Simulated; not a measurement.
# Run report: HgIr, single-point calculation

System: HgIr (Fm-3m, 2 atoms in the cell).
Method: DFT PBE, scalar-relativistic, plane waves, PAW, no spin polarisation.

The structure was made by swapping elements on the sites of another compound; it need not be a known phase. It belongs to a series of runs on one base structure; here: rock salt type (Fm-3m, No. 225). Figures and captions count atoms from 1; the log counts them from 0 in places.

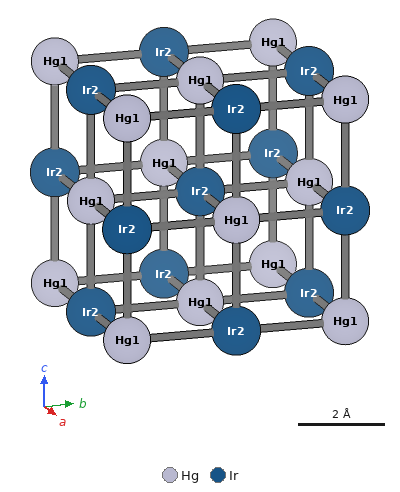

The structure as given in the input (ball-and-stick view of the cell 4 times as large as that of the calculation, set on its symmetry axes, seen slightly off an axis; atoms are numbered from 1 in the order of the input). Near neighbours in the crystal (not all of them lie inside the picture): Hg has 6 Ir at 2.69 Å; Ir has 6 Hg at 2.69 Å.

Input file:
```yaml
crystal:
  lattice:
    - [0.0, 2.6935292555, 2.6935292555]
    - [2.6935292555, 0.0, 2.6935292555]
    - [2.6935292555, 2.6935292555, 0.0]
  atoms:
    - { symbol: Hg, position: [0.0, 0.0, 0.0] }
    - { symbol: Ir, position: [0.5, 0.5, 0.5] }
basis:
  ecutwfc: 420
kpoints:
  mp_grid: { grid: [6, 6, 6] }
hamiltonian:
  xc: pbe
scf:
  occupations: { method: gaussian, width: 0.1 }
  lower_state_search: "off"
output:
  forces: true
  stress: true
  eigenvalues: true
```

Launch command:
```bash
dft run input.yaml --threads 1 --pin off --max-ram 2560MiB --backend cpu --events-out ev --progress --plain --runs-dir out
```

The program's output:
```
Engine: dft, aarch64-unknown-linux-gnu
Pseudopotentials: kind: paw
Pseudopotential: Hg, paw, valence charge 20, recommended cutoff 420 eV (normal), Hg.paw
Pseudopotential: Ir, paw, valence charge 17, recommended cutoff 420 eV (normal), Ir.paw
Functional definition: PBE
  parameter kappa = 0.804
  parameter beta = 0.06672455060314922
  exchange = pbe_x(kappa = kappa, mu = beta*pi^2/3)
  correlation = pbe_c(beta = beta)
Crystal: 2 atoms, lattice volume = 39.084 Å³
Basis set: ecut = 420 eV, 749 PW (Γ), exchange–correlation on 54×54×54 points (8 copies of the dense FFT grid, shifted against one another)
Bands: 23, of which v1, the nominal top of the filled ones, is band 19 counted from 1 (18 counted from 0)
Symmetry: 48 space group operations
Space group: Fm-3m (ITA 225), of the structure as read, at distance tolerance 3.4e-5 Å
k-points: 16 of 216
Non-local potential: Hg, projectors of the file, l = 0: 3, l = 1: 2, l = 2: 2, l = 3: 1
Non-local potential: Ir, projectors of the file, l = 0: 3, l = 1: 2, l = 2: 2, l = 3: 1
PAW form: soft (Blöchl's): semilocal exchange-correlation on the pseudo side does not see the compensation charge
PAW one-centre angular grid: Hg, 590 points (default); XC on 64 Gauss nodes
PAW one-centre angular grid: Ir, 590 points (default); XC on 64 Gauss nodes
Initial density: superposition of atomic densities (neutral atoms: chi_scale 0, normalization atom), corrected by the library's trained network
Initial wavefunctions: pseudopotential atomic-orbital guess
Functional: x = pbe(κ = 0.804, μ = 0.2195149727645171), c = pbe(β = 0.06672455060314922)
SCF iter   1: F=—  HF=-25746.514961 eV  |F-HF|=—  |Δ(HF+E_count)|=         —  Δρ=3.57e-3  dr2=4.43e-3  ethr=1.77e-3  ⟨swp⟩=5.1  Hψ=1427  notcnv=0
preconditioner: auto → Kerker (q_TF=auto, 2.703 Å⁻¹)  [metal: Δε(μ)=0.055 eV  Ē_g=10.012 eV  σ=0.100 eV  W_gap=0.30  n_scr=14 (ndim 8)  ℏωp=27.2 eV  f_vac=0.000  D(μ)=3.95/eV (n_scr^D=58)]
SCF iter   2: F=—  HF=-25746.515927 eV  |F-HF|=—  |Δ(HF+E_count)|=   9.66e-4  Δρ=1.34e-3  dr2=2.05e-4  ethr=1.20e-5  ⟨swp⟩=2.2  Hψ=638  notcnv=0
SCF iter   3: F=—  HF=-25746.516051 eV  |F-HF|=—  |Δ(HF+E_count)|=   1.24e-4  Δρ=5.86e-4  dr2=5.12e-5  ethr=5.53e-7  ⟨swp⟩=2.3  Hψ=558  notcnv=0
SCF iter   4: F=—  HF=-25746.516079 eV  |F-HF|=—  |Δ(HF+E_count)|=   2.80e-5  Δρ=9.37e-5  dr2=3.40e-6  ethr=1.38e-7  ⟨swp⟩=2.4  Hψ=548  notcnv=0
SCF iter   5: F=—  HF=-25746.516080 eV  |F-HF|=—  |Δ(HF+E_count)|=   1.42e-6  Δρ=3.15e-5  dr2=4.42e-7  ethr=9.20e-9  ⟨swp⟩=2.4  Hψ=549  notcnv=0
SCF iter   6: F=-25746.516080 eV  HF=-25746.516080 eV  |F-HF|=9.37e-9  |Δ(HF+E_count)|=   1.96e-7  Δρ=7.68e-6  dr2=1.83e-8  ethr=2.70e-10  ⟨swp⟩=5.6  Hψ=1376  notcnv=0
SCF 1 converged in 6 iterations: F = -25746.516080 eV  dr2 = 1.83e-8
  greatest PAW one-centre occupation: 1.000 electrons in one spin orbital (limit 2), on the Hg atom at site 0 (counted from 0), in its partial waves of l = 0
SCF converged after 6 iterations
Free energy (F): -25746.516080 eV
Harris-Foulkes:  -25746.516080 eV  (|F-HF|=9.37e-9)
Internal energy: -25746.496294 eV  (E = F + TS)
E sigma→0 (E₀):  -25746.506187 eV
Entropy (-TS):   -0.019787 eV (-9.893 meV/atom)
Fermi energy:    17.181034 eV
--- Per-component energies (eV) ---
  E_band       = -531.845598
  E_kinetic    = 1229.489255
  E_local      = -3834.446280  (includes V_loc(G=0)·N_el)
  E_nonlocal   = 145.013590
  E_hartree    = 1580.959832
  E_xc         = -488.013518
  E_vxc        = -561.878521  (∫ρ·V_xc dr)
  E_paw        = -19167.151975  (= ΣΔE_a)
  E_vpaw       = -671.947492  (= ΣTr[D̂ρ^β])
  E_aug_tail   = 0.000991  (compensation charges beyond the density's cutoff)
  E_ewald      = -5212.348188
  E_smearing   = -0.019787  (= −TS)
  E_closure    = -0.000000  (closes the sum)
  Σ components = -25746.516080   (vs F -25746.516080, Δ=0.00e0)
--- Forces (eV/Å), atoms counted from 1 ---
  atom   1  Hg    -0.00000000     0.00000000    -0.00000000
  atom   2  Ir     0.00000000     0.00000000    -0.00000000
  max |Σ_I F_I| component: 1.30e-28 eV/Å
--- Stress (GPa, compression-positive) ---
        2.519788       0.000000      -0.000000
        0.000000       2.519788      -0.000000
        0.000000      -0.000000       2.519788
  P = ⅓ Tr σ = 2.5198 GPa (25.198 kbar)
--- Band table (eV; the first three rows and the last of 16) ---
  k-point 0: bands = ["-97.5215", "-73.6243", "-45.9482", "-45.9482", "-45.9482", "-30.5640", "-30.5640", "-30.5640", "8.4413", "9.5661", "9.5661", "10.1046", "10.1046", "10.1046", "16.6809", "16.6809", "16.6809", "17.8700", "17.8700", "25.3723", "25.3723", "25.3723", "26.7213"]
  k-point 1: bands = ["-97.5215", "-73.6243", "-45.9488", "-45.9482", "-45.9482", "-30.5682", "-30.5653", "-30.5653", "8.9774", "9.7335", "9.7335", "10.1528", "10.2507", "10.2507", "16.3386", "16.5232", "16.5232", "17.2112", "17.2112", "22.4239", "26.2046", "26.2046", "27.2527"]
  k-point 2: bands = ["-97.5214", "-73.6242", "-45.9500", "-45.9483", "-45.9483", "-30.5766", "-30.5679", "-30.5679", "9.9987", "10.1009", "10.1009", "10.6090", "10.6090", "10.8205", "15.3189", "15.6043", "15.6043", "16.6489", "16.6489", "18.7604", "27.4039", "27.5995", "27.5995"]
  k-point 15: bands = ["-97.5214", "-73.6240", "-45.9511", "-45.9502", "-45.9492", "-30.5743", "-30.5716", "-30.5709", "9.5954", "9.9590", "10.1457", "10.6648", "11.0150", "12.0972", "15.6974", "15.8670", "16.0405", "16.8892", "18.1923", "19.7103", "19.8359", "20.6220", "27.6893"]
```

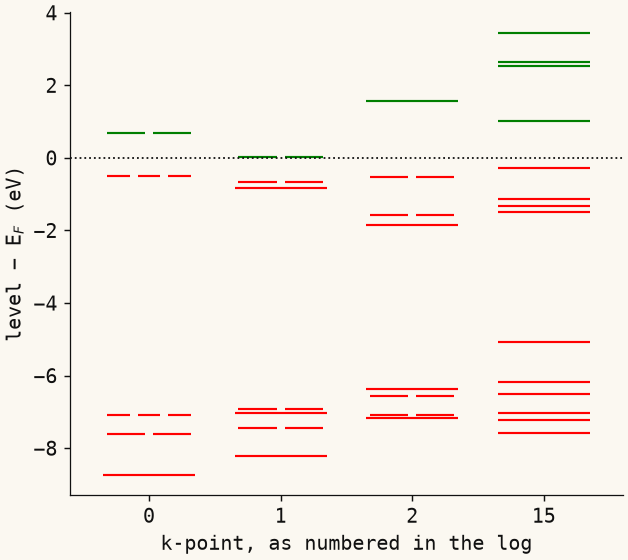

Kohn–Sham levels near the Fermi level (dotted) at the few k-points that the log prints; levels within 0.02 eV of each other stand side by side. The system is metallic on the full mesh.

Key numbers:

- outcome: converged
- space group (tolerance 0.01 Å): Fm-3m (225)
- electrons treated: 37
- free energy: −25746.5161 eV
- Fermi energy: 17.181 eV
- gap on the k-point mesh: none (metallic)
- pressure: 2.52 GPa
- largest force (length of the vector): under 0.001 eV/Å
- hardware: 1 thread of Arm Neoverse V1, 24 GiB of memory available, shared host
- wall time: 1.1 s
- peak memory: 0.28 GiB

Remarks:

Spin–orbit coupling is left out, which matters for Hg and Ir.
